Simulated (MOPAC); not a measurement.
## Geometry relaxation of CH₂FNOSi (charge +1) (part 1 of 3)

CH₂FNOSi, charge +1, multiplicity 2, computed with PM7-, unrestricted (MOPAC 23.2.5).

The geometry was optimised with PM7-.

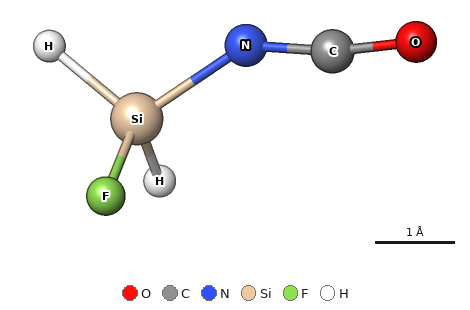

**Figure 1.** The starting structure (ball-and-stick view, seen at a tilt). Bond lengths as drawn: C–N 1.22 Å, C–O 1.17 Å, F–Si 1.57 Å, H–Si 1.47 Å and N–Si 1.74 Å.

### The input (run.mop)
```
PM7- UHF CHARGE=1 DISP GNORM=0.05 CYCLES=300 DOUBLET AUX(PRECISION=6) THREADS=1
job CH2FNOSi

O     -0.470940 1    -2.841237 1    -0.707712 1
C     -0.299157 1    -1.761860 1    -0.282129 1
N     -0.182047 1    -0.717287 1     0.335407 1
Si     0.233918 1     0.960859 1     0.172385 1
F     -0.466969 1     1.548235 1    -1.107546 1
H     -0.235063 1     1.672701 1     1.364818 1
H      1.684373 1     1.126554 1     0.031545 1
```

Hardware: 1 thread of Intel Xeon (Granite Rapids), 96 GiB of memory available, shared host.

Command:
```bash
mopac run.mop
```

### What the program printed
```
MOPAC v23.2.5
PM7- CALCULATION RESULTS

 *  PM7        - The PM7 Hamiltonian to be used
 *  DOUBLET    - SPIN STATE DEFINED AS A DOUBLET
 *  UHF        - UNRESTRICTED HARTREE-FOCK CALCULATION
 *
 *
 *
 *                 CHARGE ON SYSTEM = +1
 *
 *
 *
 *  THREADS=1  - MULTI-THREADING NOT USED
 *  CYCLES=    - DO A MAXIMUM OF 300 STEPS
 *  GNORM      - EXIT WHEN GRADIENT NORM DROPS BELOW 0.050
 *  AUX        - OUTPUT AUXILIARY INFORMATION
 *  DISP       - PRINT DISPERSION AND HYDROGEN BOND ENERGIES
PM7- UHF CHARGE=1 DISP GNORM=0.05 CYCLES=300 DOUBLET AUX(PRECISION=6) THREADS=1
 job CH2FNOSi

   ATOM   CHEMICAL          X               Y               Z
  NUMBER   SYMBOL      (ANGSTROMS)     (ANGSTROMS)     (ANGSTROMS)

     1       O         -0.47094000  *  -2.84123700  *  -0.70771200  *
     2       C         -0.29915700  *  -1.76186000  *  -0.28212900  *
     3       N         -0.18204700  *  -0.71728700  *   0.33540700  *
     4      Si          0.23391800  *   0.96085900  *   0.17238500  *
     5       F         -0.46696900  *   1.54823500  *  -1.10754600  *
     6       H         -0.23506300  *   1.67270100  *   1.36481800  *
     7       H          1.68437300  *   1.12655400  *   0.03154500  *

          CARTESIAN COORDINATES

    NO.       ATOM           X           Y           Z

     1         O         -0.4709     -2.8412     -0.7077
     2         C         -0.2992     -1.7619     -0.2821
     3         N         -0.1820     -0.7173      0.3354
     4        Si          0.2339      0.9609      0.1724
     5         F         -0.4670      1.5482     -1.1075
     6         H         -0.2351      1.6727      1.3648
     7         H          1.6844      1.1266      0.0315

           Empirical Formula: C H2 N O Si F  =     7 atoms

      MOLECULAR POINT GROUP   :   C1

 DOUBLET STATE CALCULATION

          UHF CALCULATION, NO. OF ALPHA ELECTRONS =   14
                           NO. OF BETA  ELECTRONS =   13

          Geometry optimization using EF

          DIAGONAL MATRIX USED AS START HESSIAN
```

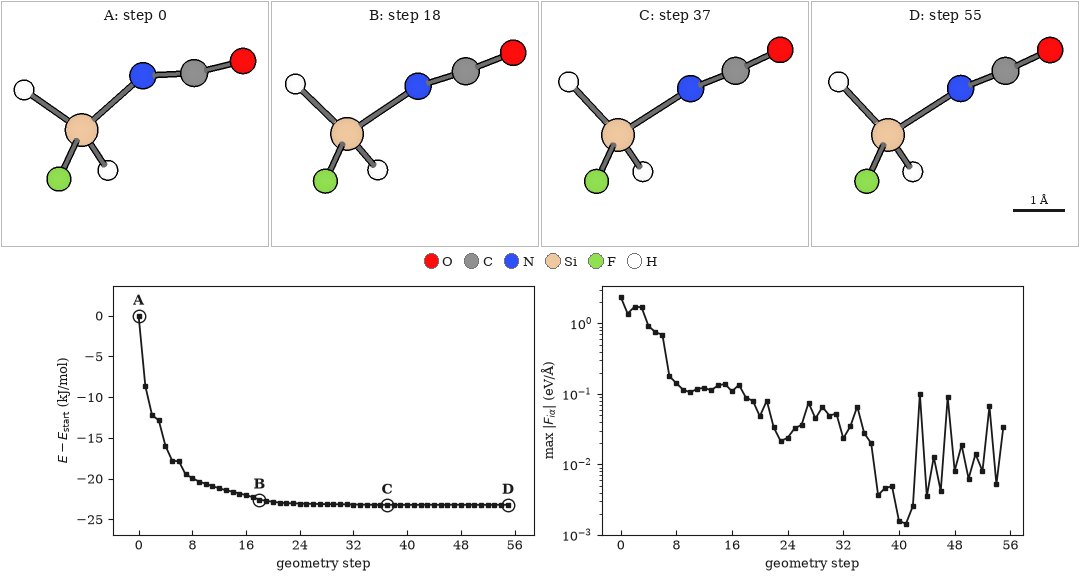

**Figure 2.** Frames of the relaxation (ball-and-stick view, seen at a tilt) above the curves, on which the letters mark them (steps are counted from 0).

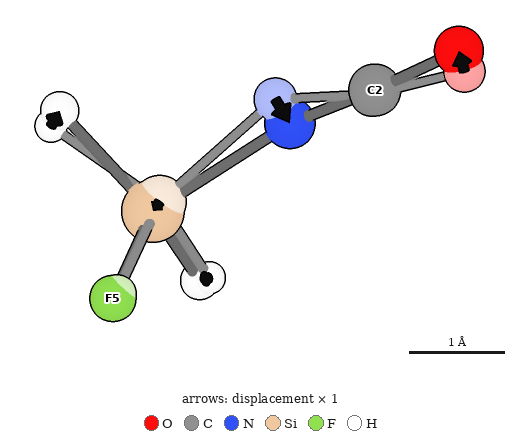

**Figure 3.** Start (faint) and end (solid) with the displacements as black arrows, at true length (ball-and-stick view, seen at a tilt). The two geometries are laid on each other by the best rigid fit. Over 55 geometry steps the energy falls by 23.2 kJ/mol. Largest force component: 2.4 eV/Å at the start, 0.034 eV/Å at the end. The largest move after the best rigid fit is that of N3, 0.31 Å. By element the largest moves are N 0.31 Å, O 0.24 Å, H 0.21 Å, Si 0.12 Å, C 0.07 Å, F 0.06 Å. Distances before and after: N3–Si4 1.737 → 1.798 Å, C2–N3 1.219 → 1.244 Å, Si4–F5 1.573 → 1.550 Å, Si4–H6 1.466 → 1.475 Å. Among the angles that change: C2–N3–Si4 143.5° → 156.2°, N3–Si4–H7 110.8° → 103.5°, F5–Si4–H7 108.7° → 113.8°. (Atoms are counted from 1 in the order of the input.)

```
 CYCLE:     1 TIME:   0.008 TIME LEFT:  2.00D  GRAD.:    85.793 HEAT:  100.0112
 CYCLE:     2 TIME:   0.004 TIME LEFT:  2.00D  GRAD.:    60.195 HEAT:  97.94263
 CYCLE:     3 TIME:   0.004 TIME LEFT:  2.00D  GRAD.:    66.962 HEAT:  97.09780
 CYCLE:     4 TIME:   0.000 TIME LEFT:  2.00D  GRAD.:    67.613 HEAT:  96.94207
 CYCLE:     5 TIME:   0.004 TIME LEFT:  2.00D  GRAD.:    39.129 HEAT:  96.19268
 CYCLE:     6 TIME:   0.004 TIME LEFT:  2.00D  GRAD.:    26.283 HEAT:  95.75876
 CYCLE:     7 TIME:   0.000 TIME LEFT:  2.00D  GRAD.:    30.537 HEAT:  95.74138
 CYCLE:     8 TIME:   0.000 TIME LEFT:  2.00D  GRAD.:     7.470 HEAT:  95.35408
 CYCLE:     9 TIME:   0.004 TIME LEFT:  2.00D  GRAD.:     5.437 HEAT:  95.25391
 CYCLE:    10 TIME:   0.000 TIME LEFT:  2.00D  GRAD.:     5.398 HEAT:  95.14145
 CYCLE:    11 TIME:   0.000 TIME LEFT:  2.00D  GRAD.:     4.812 HEAT:  95.08322
 CYCLE:    12 TIME:   0.004 TIME LEFT:  2.00D  GRAD.:     5.570 HEAT:  95.00795
 CYCLE:    13 TIME:   0.000 TIME LEFT:  2.00D  GRAD.:     5.578 HEAT:  94.95363
 CYCLE:    14 TIME:   0.004 TIME LEFT:  2.00D  GRAD.:     4.757 HEAT:  94.89009
 CYCLE:    15 TIME:   0.000 TIME LEFT:  2.00D  GRAD.:     4.584 HEAT:  94.85086
 CYCLE:    16 TIME:   0.004 TIME LEFT:  2.00D  GRAD.:     6.090 HEAT:  94.79635
 CYCLE:    17 TIME:   0.000 TIME LEFT:  2.00D  GRAD.:     5.413 HEAT:  94.74943
 CYCLE:    18 TIME:   0.004 TIME LEFT:  2.00D  GRAD.:     6.357 HEAT:  94.68701
 CYCLE:    19 TIME:   0.000 TIME LEFT:  2.00D  GRAD.:     4.115 HEAT:  94.61716
 CYCLE:    20 TIME:   0.000 TIME LEFT:  2.00D  GRAD.:     3.710 HEAT:  94.58016
 CYCLE:    21 TIME:   0.004 TIME LEFT:  2.00D  GRAD.:     2.701 HEAT:  94.55324
 CYCLE:    22 TIME:   0.004 TIME LEFT:  2.00D  GRAD.:     3.280 HEAT:  94.52893
 CYCLE:    23 TIME:   0.000 TIME LEFT:  2.00D  GRAD.:     1.817 HEAT:  94.51262
 CYCLE:    24 TIME:   0.000 TIME LEFT:  2.00D  GRAD.:     1.265 HEAT:  94.50811
 CYCLE:    25 TIME:   0.004 TIME LEFT:  2.00D  GRAD.:     1.225 HEAT:  94.50275
 CYCLE:    26 TIME:   0.000 TIME LEFT:  2.00D  GRAD.:     1.650 HEAT:  94.49544
 CYCLE:    27 TIME:   0.004 TIME LEFT:  2.00D  GRAD.:     1.268 HEAT:  94.49300
 CYCLE:    28 TIME:   0.000 TIME LEFT:  2.00D  GRAD.:     2.894 HEAT:  94.48653
 CYCLE:    29 TIME:   0.004 TIME LEFT:  2.00D  GRAD.:     1.939 HEAT:  94.48377
 CYCLE:    30 TIME:   0.008 TIME LEFT:  2.00D  GRAD.:     2.344 HEAT:  94.48188
 CYCLE:    31 TIME:   0.000 TIME LEFT:  2.00D  GRAD.:     1.910 HEAT:  94.47944
 CYCLE:    32 TIME:   0.000 TIME LEFT:  2.00D  GRAD.:     2.165 HEAT:  94.47958
 CYCLE:    33 TIME:   0.004 TIME LEFT:  2.00D  GRAD.:     1.269 HEAT:  94.47341
 CYCLE:    34 TIME:   0.000 TIME LEFT:  2.00D  GRAD.:     1.438 HEAT:  94.47087
 CYCLE:    35 TIME:   0.004 TIME LEFT:  2.00D  GRAD.:     2.328 HEAT:  94.46844
 CYCLE:    36 TIME:   0.000 TIME LEFT:  2.00D  GRAD.:     0.994 HEAT:  94.46472
 CYCLE:    37 TIME:   0.004 TIME LEFT:  2.00D  GRAD.:     0.720 HEAT:  94.46516
 CYCLE:    38 TIME:   0.000 TIME LEFT:  2.00D  GRAD.:     0.140 HEAT:  94.46409
 CYCLE:    39 TIME:   0.004 TIME LEFT:  2.00D  GRAD.:     0.142 HEAT:  94.46399
 CYCLE:    40 TIME:   0.000 TIME LEFT:  2.00D  GRAD.:     0.139 HEAT:  94.46408
 CYCLE:    41 TIME:   0.000 TIME LEFT:  2.00D  GRAD.:     0.068 HEAT:  94.46434
 CYCLE:    42 TIME:   0.004 TIME LEFT:  2.00D  GRAD.:     0.065 HEAT:  94.46432
 CYCLE:    43 TIME:   0.000 TIME LEFT:  2.00D  GRAD.:     0.143 HEAT:  94.46432
 CYCLE:    44 TIME:   0.004 TIME LEFT:  2.00D  GRAD.:     3.260 HEAT:  94.46874
 CYCLE:    45 TIME:   0.000 TIME LEFT:  2.00D  GRAD.:     0.178 HEAT:  94.46424
 CYCLE:    46 TIME:   0.004 TIME LEFT:  2.00D  GRAD.:     0.461 HEAT:  94.46487
 CYCLE:    47 TIME:   0.000 TIME LEFT:  2.00D  GRAD.:     0.151 HEAT:  94.46446
 CYCLE:    48 TIME:   0.004 TIME LEFT:  2.00D  GRAD.:     2.956 HEAT:  94.47067
 CYCLE:    49 TIME:   0.000 TIME LEFT:  2.00D  GRAD.:     0.332 HEAT:  94.46424
 CYCLE:    50 TIME:   0.004 TIME LEFT:  2.00D  GRAD.:     0.783 HEAT:  94.46581
 CYCLE:    51 TIME:   0.000 TIME LEFT:  2.00D  GRAD.:     0.225 HEAT:  94.46455
 CYCLE:    52 TIME:   0.004 TIME LEFT:  2.00D  GRAD.:     0.450 HEAT:  94.46419
 CYCLE:    53 TIME:   0.000 TIME LEFT:  2.00D  GRAD.:     0.274 HEAT:  94.46416
 CYCLE:    54 TIME:   0.008 TIME LEFT:  2.00D  GRAD.:     2.061 HEAT:  94.46756
 CYCLE:    55 TIME:   0.000 TIME LEFT:  2.00D  GRAD.:     0.219 HEAT:  94.46434
 CYCLE:    56 TIME:   0.004 TIME LEFT:  2.00D  GRAD.:     1.033 HEAT:  94.46458

 HEAT OF FORMATION IS ESSENTIALLY STATIONARY

 -------------------------------------------------------------------------------
 PM7- UHF CHARGE=1 DISP GNORM=0.05 CYCLES=300 DOUBLET AUX(PRECISION=6) THREADS=1
 job CH2FNOSi

     GEOMETRY OPTIMISED USING EIGENVECTOR FOLLOWING (EF).
     SCF FIELD WAS ACHIEVED

                              PM7- CALCULATION

          FINAL HEAT OF FORMATION =         94.46457 KCAL/MOL =     395.23978 KJ/MOL

          TOTAL ENERGY            =     -27464.22100 KCAL/MOL = ELECTRONIC ENERGY + CORE-CORE REPULSION
          ENERGY OF ATOMS         =      27558.68558 KCAL/MOL
                              SUM =         94.46457 KCAL/MOL
          DISPERSION ENERGY       =          0.00000 KCAL/MOL
                              SUM =         94.46457 KCAL/MOL = FINAL HEAT OF FORMATION

          TOTAL ENERGY            =      -1190.96134 EV
          ELECTRONIC ENERGY       =      -2918.36487 EV
          CORE-CORE REPULSION     =       1727.40353 EV
          COSMO AREA              =        118.98 SQUARE ANGSTROMS
          COSMO VOLUME            =        104.90 CUBIC ANGSTROMS

          GRADIENT NORM           =          1.03336          =       0.39057 PER ATOM
          IONIZATION POTENTIAL    =         17.489374 EV
          ALPHA SOMO LUMO (EV)    =        -17.878 -6.426
          BETA  SOMO LUMO (EV)    =        -17.489 -9.803
          NO. OF ALPHA ELECTRONS  =         14
          NO. OF BETA  ELECTRONS  =         13
          MOLECULAR WEIGHT        =         91.1168         POINT GROUP:  Cs

          MOLECULAR DIMENSIONS (Angstroms)

            Atom       Atom       Distance
            H     6    O     1     4.83278
            H     7    F     5     2.51534
            H     6    F     5     2.01224

          SCF CALCULATIONS        =         67

          WALL-CLOCK TIME         =      0.125 SECONDS
          COMPUTATION TIME        =      0.122 SECONDS

   ATOM   CHEMICAL          X               Y               Z
  NUMBER   SYMBOL      (ANGSTROMS)     (ANGSTROMS)     (ANGSTROMS)

     1       O         -0.59449009  *  -2.92617132  *  -0.61124096  *
     2       C         -0.31792156  *  -1.83333458  *  -0.29611515  *
     3       N          0.04086619  *  -0.73110008  *   0.15679047  *
     4      Si          0.22021004  *   1.05800305  *   0.18292153  *
     5       F         -0.46098836  *   1.59781395  *  -1.10045162  *
     6       H         -0.45938311  *   1.45175428  *   1.43112883  *
     7       H          1.68112757  *   1.25607413  *   0.20858979  *

                             CARTESIAN COORDINATES

   1    O       -0.594490093    -2.926171319    -0.611240963
   2    C       -0.317921557    -1.833334575    -0.296115150
   3    N        0.040866192    -0.731100082     0.156790470
   4   Si        0.220210037     1.058003051     0.182921528
   5    F       -0.460988357     1.597813950    -1.100451620
   6    H       -0.459383111     1.451754277     1.431128833
   7    H        1.681127565     1.256074130     0.208589785

           Empirical Formula: C H2 N O Si F  =     7 atoms

      MOLECULAR POINT GROUP   :   Cs

          ALPHA EIGENVALUES
 -46.05640 -43.58436 -41.29077 -28.48899 -24.45140 -23.68389 -23.07730 -21.82574
 -21.45718 -21.02686 -20.02815 -19.75458 -18.27102 -17.87837  -6.42584  -6.17004
  -6.04582  -4.21753  -3.85144  -2.99148  -2.15325   0.76207  16.32732  16.32859
  16.93924  17.43798  17.87845

           BETA EIGENVALUES
 -46.05950 -41.96260 -39.87104 -27.80573 -23.93740 -22.79504 -22.14529 -21.62718
 -21.37147 -20.96364 -19.87004 -18.26258 -17.48937  -9.80272  -6.24912  -5.92575
  -4.95937  -4.12798  -3.56543  -2.80174  -1.78852   0.87100  16.32814  16.47745
  16.96065  17.45226  17.88515

              NET ATOMIC CHARGES AND DIPOLE CONTRIBUTIONS

  ATOM NO.   TYPE          CHARGE      No. of ELECS.   s-Pop       p-Pop       d-Pop
    1          O           0.159540        5.8405     1.89354     3.94692
    2          C           0.475728        3.5243     1.08760     2.43667
    3          N          -0.214622        5.2146     1.63568     3.57894
    4         Si           0.521976        3.4780     0.92598     2.32438     0.22766
    5          F          -0.269629        7.2696     1.91916     5.35047
    6          H           0.163539        0.8365     0.83646
    7          H           0.163468        0.8365     0.83653
 DIPOLE           X         Y         Z       TOTAL
 POINT-CHG.     1.627    -2.110     3.196     4.161
 HYBRID        -0.820    -0.649    -1.329     1.690
 SUM            0.808    -2.759     1.868     3.428

          ATOMIC ORBITAL ELECTRON POPULATIONS

     Atom    s        px        py        pz      x^2-y^2     xz        z^2       yz        xy
    1  O   1.89354   1.30392   1.15481   1.48820
    2  C   1.08760   0.80975   0.84388   0.78304
    3  N   1.63568   1.07373   1.18605   1.31916
    4 Si   0.92598   1.06602   0.44134   0.81701   0.06232   0.03805   0.05860   0.04522   0.02347
    5  F   1.91916   1.85350   1.86037   1.63659
    6  H   0.83646
    7  H   0.83653

                    (SZ)    =    0.500000
                    (S**2)  =    0.796512

          ATOMIC ORBITAL SPIN POPULATIONS

    Atom   Total    s     px     py     pz   x^2-y^2  xz     z^2    yz     xy
         Atomic
    1  O  0.4294  0.009  0.314  0.005  0.102
    2  C -0.2666 -0.021 -0.140 -0.030 -0.076
    3  N  0.8112  0.026  0.535  0.036  0.214
    4 Si -0.0378 -0.007 -0.009 -0.025 -0.007  0.000  0.001  0.001  0.002  0.006
    5  F -0.0016 -0.000 -0.000 -0.002  0.000
    6  H  0.0328  0.033
    7  H  0.0327  0.033

 *                    *
 * JOB ENDED NORMALLY *
 *                    *

 TOTAL JOB TIME:             0.12 SECONDS

 == MOPAC DONE ==
```

### Trajectory as extended XYZ (Å, eV, eV/Å), 56 frames, from step=0 to step=55
```
7
Properties=species:S:1:pos:R:3:forces:R:3 step=0 energy=4.33689
O    -0.4709   -2.8412   -0.7077    0.0174  -0.5271  -0.2362
C    -0.2992   -1.7619   -0.2821   -0.6734  -1.9054  -0.8475
N    -0.1820   -0.7173    0.3354    0.6069   0.8312   0.8924
Si    0.2339    0.9609    0.1724   -0.3738   2.3877  -0.5670
F    -0.4670    1.5482   -1.1075    0.2110  -0.4695   0.4077
H    -0.2351    1.6727    1.3648   -0.0557   0.0175   0.2378
H     1.6844    1.1266    0.0315    0.2676  -0.3343   0.1128
7
Properties=species:S:1:pos:R:3:forces:R:3 step=1 energy=4.24719
O    -0.4727   -2.8505   -0.7123   -0.0856  -1.0501  -0.4198
C    -0.3072   -1.7896   -0.2959   -0.2024   1.1052   0.6011
N    -0.1764   -0.7089    0.3506    0.3131  -1.1734  -0.2630
Si    0.2316    0.9883    0.1660    0.0601   1.3831   0.0582
F    -0.4616    1.5398   -1.0993   -0.2185  -0.0514  -0.3740
H    -0.2354    1.6721    1.3691   -0.0983   0.0784   0.2870
H     1.6875    1.1207    0.0344    0.2316  -0.2918   0.1106
```
